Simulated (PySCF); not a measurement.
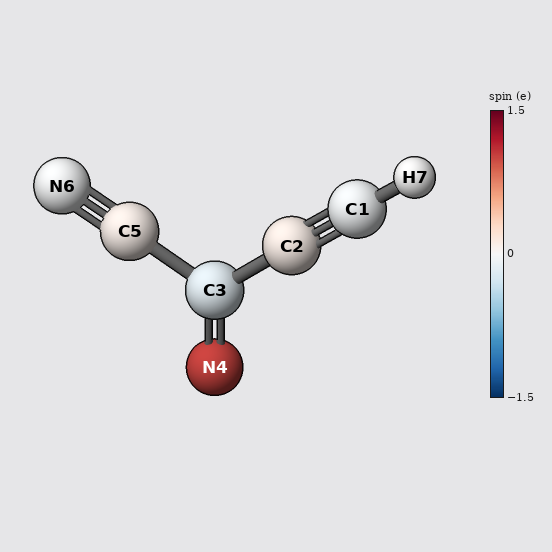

Atoms are coloured by their Mulliken spin populations. Charge 0, doublet. The computed structure is the end point of a GFN2-xTB optimisation. No frequency run is at hand to confirm it as a minimum. Method: UKS B3LYP, pcH-1 on C H N, non-relativistic (PySCF 2.14.0).

Give the Mulliken spin populations atom by atom.

```json
{"atom": "C1", "value (e)": "−0.05"}
{"atom": "C2", "value (e)": "0.10"}
{"atom": "C3", "value (e)": "−0.14"}
{"atom": "N4", "value (e)": "1.02"}
{"atom": "C5", "value (e)": "0.09"}
{"atom": "N6", "value (e)": "−0.02"}
{"atom": "H7", "value (e)": "0.00"}
```

Mulliken values depend strongly on the basis set.

Timing: the PySCF run behind this (7 atoms in its input) needed 19 s of wall time on one thread of Arm Neoverse V1, with a peak memory of 0.62 GiB. The host was shared with other jobs, which can slow a run.
